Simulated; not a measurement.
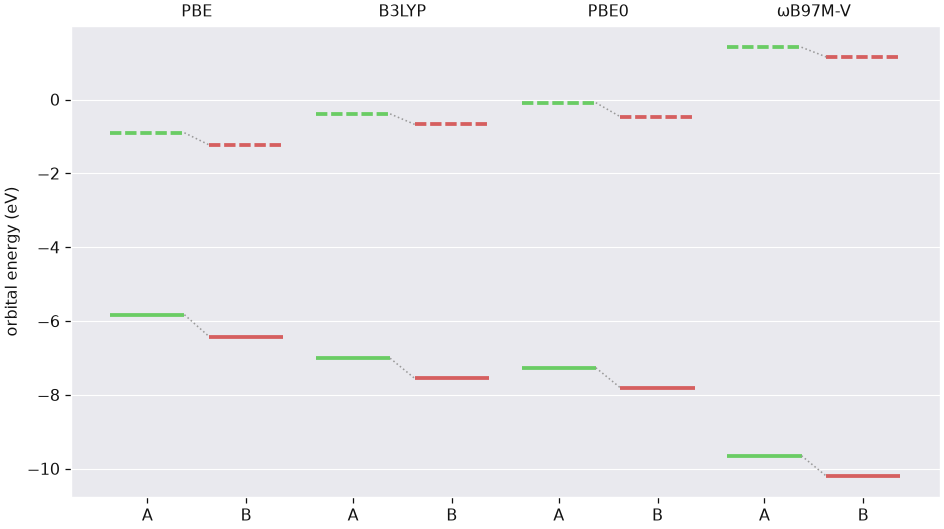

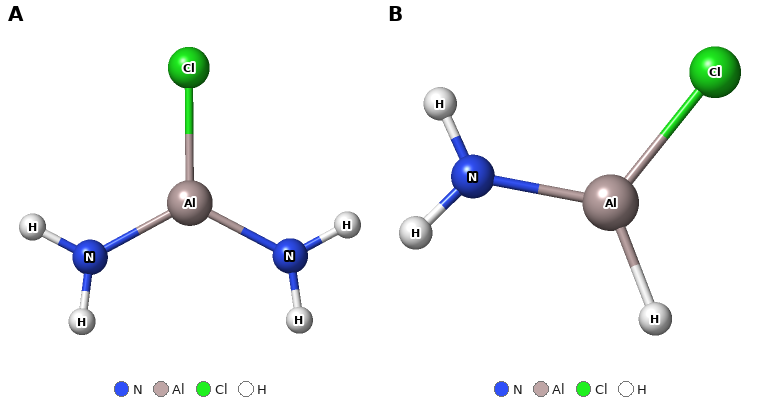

One change: A, AlN₂H₄Cl (SMILES [NH2][Al]([NH2])[Cl]), becomes B, AlNH₃Cl (SMILES [NH2][AlH][Cl]). NH₂ on Al is replaced by H. HOMO (solid) and LUMO (dashed) computed in def2-TZVPP at PBE0-D4/def2-TZVP geometries, both minima by their frequencies, gas phase. Empty levels above zero depend strongly on the basis.

**What does the change do to HOMO and LUMO?**

PBE: the HOMO falls by 0.59 eV, the LUMO falls by 0.33 eV, and the separation goes from 4.93 to 5.19 eV. B3LYP: the HOMO falls by 0.55 eV, the LUMO falls by 0.29 eV, and the separation goes from 6.62 to 6.88 eV. PBE0: the HOMO falls by 0.55 eV, the LUMO falls by 0.38 eV, and the separation goes from 7.18 to 7.34 eV. ωB97M-V: the HOMO falls by 0.55 eV, the LUMO falls by 0.26 eV, and the separation goes from 11.07 to 11.35 eV.

**Do the functionals agree on the effect?**

They agree on the direction for both levels; the HOMO shift lies between −0.59 and −0.55 eV and the LUMO shift between −0.38 and −0.26 eV, while the separations themselves differ by up to 6.2 eV between functionals.
